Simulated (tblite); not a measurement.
## C6H10Si: geometry relaxation

The run: geometry relaxation of C6H10Si. Method and program: GFN2-xTB geometry optimisation, gas phase (tblite 0.8.0).

It belongs to a series of runs on one base structure; here: H on C replaced by propynyl.

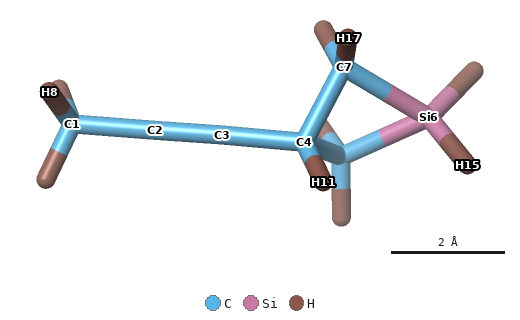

Figure 1. The starting structure (stick view, seen at a tilt; atoms are numbered from 1 in the order of the input).

Input file:
```
{"job": {"kind": "relax", "xc": "GFN2-xTB", "basis": "xTB"}, "charge": 0, "multiplicity": 1}
C      3.477100    -0.690000     0.062800
C      2.071100    -0.211200     0.118800
C      0.942900     0.187300     0.184700
C     -0.438400     0.708200     0.251400
C     -1.339600    -0.065200    -0.654000
Si    -2.764400     0.461400     0.412800
C     -1.222400     0.128100     1.416300
H      4.023600    -0.385600     1.009500
H      3.475500    -1.798600     0.068900
H      4.000800    -0.277700    -0.805800
H     -0.556700     1.785900     0.113100
H     -1.321900     0.323900    -1.693000
H     -1.172900    -1.175400    -0.682600
H     -3.794500    -0.512700     0.667000
H     -3.159700     1.878600     0.306300
H     -1.096800    -0.986500     1.479300
H     -1.130700     0.641500     2.383800
```

The first line tells a small driver script what to run in tblite; the rest is the geometry in Å.

Run as:
```bash
OMP_NUM_THREADS=1 python <driver script> task.json out
```

What the program printed:
```
step      E/eV     max force
  0    -531.92107    4.143
  1    -532.25016    3.461
  2    -532.30416    5.549
  3    -532.52935    1.022
  4    -532.61244    0.793
  5    -532.66133    0.716
  6    -532.68518    0.487
  7    -532.71504    0.447
  8    -532.73715    0.594
  9    -532.75601    0.406
 10    -532.76882    0.327
 11    -532.78032    0.417
 12    -532.79359    0.436
 13    -532.80973    0.425
 14    -532.82324    0.276
 15    -532.83105    0.159
 16    -532.83630    0.245
 17    -532.84248    0.287
 18    -532.85001    0.248
 19    -532.85737    0.211
 20    -532.86314    0.152
 21    -532.86762    0.207
 22    -532.87150    0.161
 23    -532.87472    0.128
 24    -532.87717    0.102
 25    -532.87926    0.127
 26    -532.88133    0.116
 27    -532.88354    0.110
 28    -532.88602    0.131
 29    -532.88877    0.156
 30    -532.89153    0.172
 31    -532.89398    0.128
 32    -532.89608    0.098
 33    -532.89805    0.126
 34    -532.90003    0.127
 35    -532.90199    0.110
 36    -532.90357    0.084
 37    -532.90474    0.082
 38    -532.90582    0.096
 39    -532.90726    0.104
 40    -532.90915    0.109
 41    -532.91112    0.111
 42    -532.91295    0.096
 43    -532.91493    0.106
 44    -532.91733    0.165
 45    -532.92045    0.194
 46    -532.92389    0.158
 47    -532.92678    0.126
 48    -532.92896    0.105
 49    -532.93069    0.120
 50    -532.93238    0.123
 51    -532.93404    0.178
 52    -532.93627    0.114
 53    -532.93880    0.115
 54    -532.94066    0.152
 55    -532.94242    0.124
 56    -532.94492    0.099
 57    -532.94638    0.119
 58    -532.94790    0.099
 59    -532.94904    0.072
 60    -532.95000    0.061
 61    -532.95063    0.078
 62    -532.95114    0.070
 63    -532.95147    0.043
 64    -532.95183    0.043
 65    -532.95210    0.049
 66    -532.95241    0.041
 67    -532.95259    0.024
 68    -532.95270    0.026
 69    -532.95278    0.024
 70    -532.95287    0.026
 71    -532.95294    0.020
 72    -532.95299    0.015
 73    -532.95302    0.013
 74    -532.95305    0.016
 75    -532.95307    0.017
 76    -532.95309    0.010
 77    -532.95309    0.005
```

Trajectory as extended XYZ (Å, eV, eV/Å), 6 of the 78 frames kept, from step=0 to step=77:
```
17
Properties=species:S:1:pos:R:3:forces:R:3 step=0 energy=-531.92107
C     3.4771   -0.6900    0.0628   -0.5660  -0.0130   1.1750
C     2.0711   -0.2112    0.1188    1.3020  -0.2620  -0.0460
C     0.9429    0.1873    0.1847   -0.5920   1.0740   0.0700
C    -0.4384    0.7082    0.2514    1.8180  -2.1090   0.5170
C    -1.3396   -0.0652   -0.6540   -0.5000  -0.1450  -4.1100
Si   -2.7644    0.4614    0.4128   -1.3600  -0.1290   0.3800
C    -1.2224    0.1281    1.4163   -0.1350   0.6200   2.5340
H     4.0236   -0.3856    1.0095   -0.6210  -0.1180  -1.0330
H     3.4755   -1.7986    0.0689    0.0610   0.5890  -0.2960
H     4.0008   -0.2777   -0.8058   -0.2130  -0.2210   0.2220
H    -0.5567    1.7859    0.1131    0.4360  -0.2310   0.1710
H    -1.3219    0.3239   -1.6930    0.1030  -0.5210   0.0550
H    -1.1729   -1.1754   -0.6826    0.0620   1.1710   0.0140
H    -3.7945   -0.5127    0.6670   -0.5180  -0.1010  -0.0530
H    -3.1597    1.8786    0.3063    0.0360  -0.3430  -0.0130
H    -1.0968   -0.9865    1.4793    0.2670   1.2500   0.3810
H    -1.1307    0.6415    2.3838    0.4210  -0.5120   0.0320
17
Properties=species:S:1:pos:R:3:forces:R:3 step=15 energy=-532.83105
C     3.4586   -0.6906    0.0935    0.1210  -0.0560   0.0210
C     2.0933   -0.2322    0.1501    0.0760  -0.0780   0.0170
C     0.9456    0.1030    0.1982    0.0110  -0.0300  -0.0090
C    -0.4090    0.5709    0.2526   -0.0070   0.0250   0.0240
C    -1.3783   -0.0070   -0.7979   -0.0530   0.0010   0.0010
Si   -2.7976    0.3368    0.4403   -0.0420   0.0140  -0.0700
C    -1.2159    0.1809    1.5058   -0.0790   0.0220   0.0190
H     4.0034   -0.3735    0.9797    0.0290   0.0470   0.0910
H     3.4747   -1.7766    0.0463    0.0670  -0.1140  -0.0480
H     3.9542   -0.2818   -0.7836    0.0470  -0.0020  -0.0910
H    -0.3869    1.6615    0.1839   -0.0350   0.1110  -0.1060
H    -1.3158    0.4515   -1.7834   -0.0880  -0.0220   0.0670
H    -1.1938   -1.0792   -0.8990   -0.0010   0.1030  -0.1120
H    -3.9608   -0.5274    0.5969    0.0730  -0.1410   0.0150
H    -3.2530    1.7229    0.3200   -0.0080   0.0570   0.0400
H    -1.0054   -0.8588    1.7663   -0.0050   0.1260   0.0960
H    -1.0205    0.8114    2.3698   -0.1050  -0.0610   0.0450
17
Properties=species:S:1:pos:R:3:forces:R:3 step=31 energy=-532.89398
C     3.4797   -0.7500    0.0971   -0.0370   0.0030   0.0200
C     2.0894   -0.3554    0.1565   -0.1130   0.0460   0.0380
C     0.9514    0.0206    0.2129   -0.0830   0.0270  -0.0250
C    -0.3854    0.5701    0.2519   -0.0660   0.0110  -0.0190
C    -1.3876    0.0633   -0.8143   -0.0240  -0.0310  -0.0640
Si   -2.8132    0.2823    0.4377    0.0360   0.0300   0.0160
C    -1.2347    0.2664    1.5098    0.0670  -0.0320   0.0490
H     3.9992   -0.3930    0.9855    0.0320  -0.0090   0.0300
H     3.5753   -1.8324    0.0415    0.0010  -0.0530  -0.0180
H     3.9386   -0.3009   -0.7820    0.0720  -0.0270  -0.0490
H    -0.2917    1.6569    0.1535    0.0100   0.0310  -0.0220
H    -1.3853    0.6269   -1.7449    0.0400  -0.0080   0.0130
H    -1.2086   -0.9835   -1.0588    0.0740   0.0260  -0.0020
H    -3.8346   -0.7507    0.5893    0.0430   0.0000  -0.0040
H    -3.3853    1.6273    0.3886   -0.1130   0.0190  -0.0270
H    -1.0051   -0.7233    1.9007    0.0570   0.0060   0.0410
H    -1.1092    0.9874    2.3145    0.0040  -0.0400   0.0200
17
Properties=species:S:1:pos:R:3:forces:R:3 step=46 energy=-532.92389
C     3.4398   -0.8239    0.1065   -0.0570   0.0120   0.0040
C     2.0696   -0.3538    0.1577   -0.0980   0.0740   0.0110
C     0.9570    0.0955    0.2046    0.0520  -0.0470  -0.0530
C    -0.3729    0.6604    0.2400    0.0050   0.0060   0.0640
C    -1.3699    0.1346   -0.8257    0.0480   0.0850   0.0680
Si   -2.7882    0.2245    0.4535   -0.1160  -0.0940  -0.0530
C    -1.2004    0.3426    1.5109   -0.0570   0.0020  -0.0080
H     3.9717   -0.4919    0.9999    0.0100  -0.0390  -0.0410
H     3.4742   -1.9130    0.0540   -0.0100   0.0400   0.0040
H     3.9322   -0.4079   -0.7746    0.0090  -0.0450   0.0430
H    -0.2769    1.7484    0.1404   -0.0190  -0.0400  -0.0220
H    -1.4042    0.7498   -1.7212   -0.0200  -0.0460  -0.0460
H    -1.1327   -0.8869   -1.1241    0.0420   0.0680   0.0010
H    -3.6507   -0.9502    0.6016    0.0650   0.0000   0.0230
H    -3.6309    1.4234    0.3757    0.1120   0.0020   0.0310
H    -0.9110   -0.6170    1.9342    0.0370  -0.0700  -0.0140
H    -1.1134    1.0776    2.3061   -0.0010   0.0910  -0.0110
17
Properties=species:S:1:pos:R:3:forces:R:3 step=62 energy=-532.95114
C     3.3500   -0.9137    0.1223   -0.0040  -0.0060  -0.0020
C     2.0394   -0.2991    0.1597   -0.0050  -0.0110   0.0100
C     0.9552    0.2130    0.1869    0.0060  -0.0270   0.0150
C    -0.3685    0.7865    0.2302    0.0030   0.0040  -0.0070
C    -1.3361    0.2282   -0.8479   -0.0070   0.0260   0.0270
Si   -2.7286    0.0692    0.4495    0.0050  -0.0420   0.0560
C    -1.1769    0.4274    1.5051    0.0020   0.0150  -0.0310
H     3.9171   -0.6497    1.0155   -0.0140   0.0100  -0.0040
H     3.2480   -1.9984    0.0789    0.0220  -0.0020  -0.0110
H     3.8986   -0.5727   -0.7562   -0.0010  -0.0110   0.0050
H    -0.2800    1.8731    0.1356   -0.0440  -0.0040  -0.0140
H    -1.4793    0.8959   -1.6942    0.0140   0.0020  -0.0170
H    -0.9838   -0.7260   -1.2385    0.0040   0.0230   0.0160
H    -3.3659   -1.2351    0.6308    0.0030   0.0130  -0.0290
H    -3.7230    1.1441    0.4249    0.0090  -0.0030  -0.0070
H    -0.7668   -0.4560    1.9934    0.0020   0.0150  -0.0080
H    -1.2063    1.2253    2.2436    0.0060  -0.0010   0.0010
17
Properties=species:S:1:pos:R:3:forces:R:3 step=77 energy=-532.95309
C     3.3243   -0.9450    0.1261   -0.0010   0.0010   0.0000
C     2.0207   -0.3152    0.1608    0.0040   0.0000  -0.0010
C     0.9520    0.2286    0.1861   -0.0040  -0.0010   0.0030
C    -0.3649    0.8189    0.2269    0.0010   0.0000   0.0010
C    -1.3322    0.2606   -0.8503    0.0020   0.0020   0.0010
Si   -2.7042    0.0251    0.4569    0.0010   0.0030   0.0020
C    -1.1688    0.4617    1.5051   -0.0020   0.0000  -0.0020
H     3.8902   -0.6828    1.0204    0.0000   0.0000  -0.0010
H     3.2161   -2.0291    0.0830   -0.0010   0.0020   0.0000
H     3.8783   -0.6108   -0.7514    0.0000  -0.0020   0.0010
H    -0.2733    1.9044    0.1281    0.0000  -0.0010  -0.0010
H    -1.5038    0.9462   -1.6771   -0.0020   0.0010  -0.0020
H    -0.9558   -0.6701   -1.2722   -0.0010  -0.0020   0.0010
H    -3.2693   -1.3143    0.6123    0.0000  -0.0010  -0.0020
H    -3.7547    1.0450    0.4425    0.0000  -0.0010   0.0000
H    -0.7280   -0.3897    2.0217    0.0010   0.0000   0.0000
H    -1.2335    1.2784    2.2206    0.0010   0.0000   0.0000
```

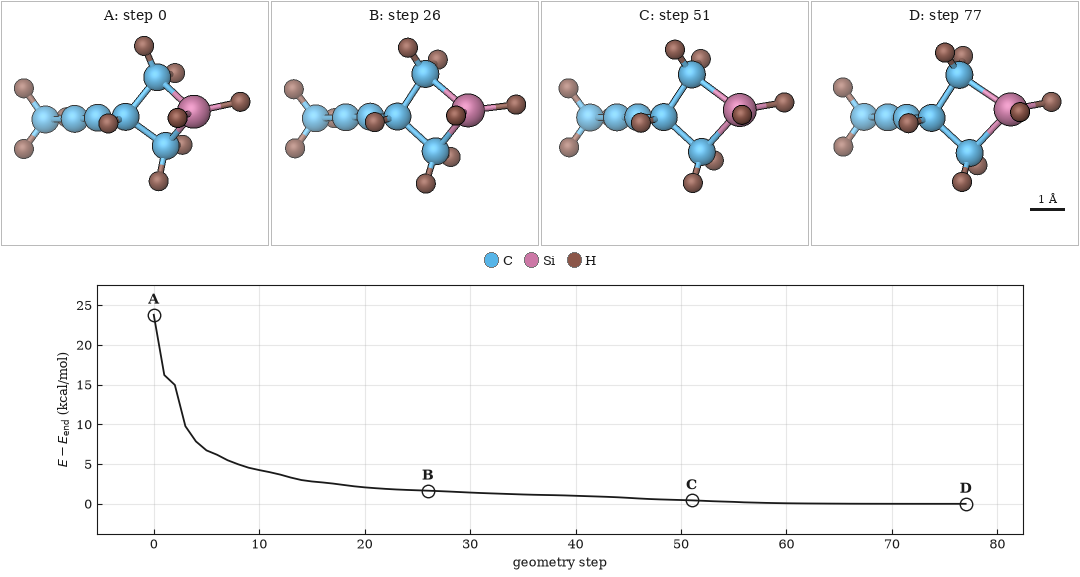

Figure 2. Frames of the relaxation (ball-and-stick view, seen at a tilt) above the curves, on which the letters mark them (steps are counted from 0).

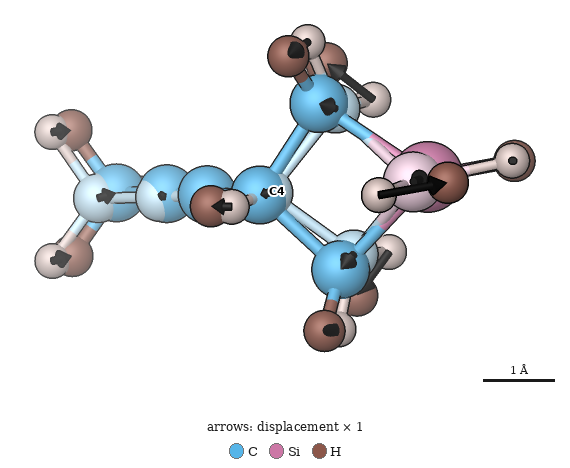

Figure 3. Start (faint) and end (solid) with the displacements as black arrows, at true length (ball-and-stick view, seen at a tilt). The two geometries are laid on each other by the best rigid fit. H15 moves most after the best rigid fit: 1.05 Å. By element the largest moves are H 1.05 Å, Si 0.45 Å, C 0.37 Å. Distances before and after: C4–C5 1.493 → 1.552 Å, C5–Si6 1.856 → 1.910 Å, C1–H8 1.135 → 1.090 Å, Si6–C7 1.870 → 1.910 Å. Among the angles that change: C5–C4–C7 87.5° → 99.6°, C5–Si6–C7 68.0° → 76.7°, C3–C4–H11 116.3° → 109.1°. After 77 geometry steps the energy has fallen by 23.8 kcal/mol. The largest force component goes from 4.1 to 0.004 eV/Å. (Atoms are counted from 1 in the order of the input.)

Summary:

```json
{"quantity": "outcome", "value": "converged"}
{"quantity": "total energy", "value": "−532.9531 eV"}
{"quantity": "hardware", "value": "1 CPU thread, shared host"}
{"quantity": "peak memory", "value": "0.18 GiB"}
```

Timing: the GFN2-xTB geometry optimisation behind this (17 atoms in its input) took 0.44 s of wall time on one thread of Arm Neoverse V2. The machine was shared, so the time is rough.
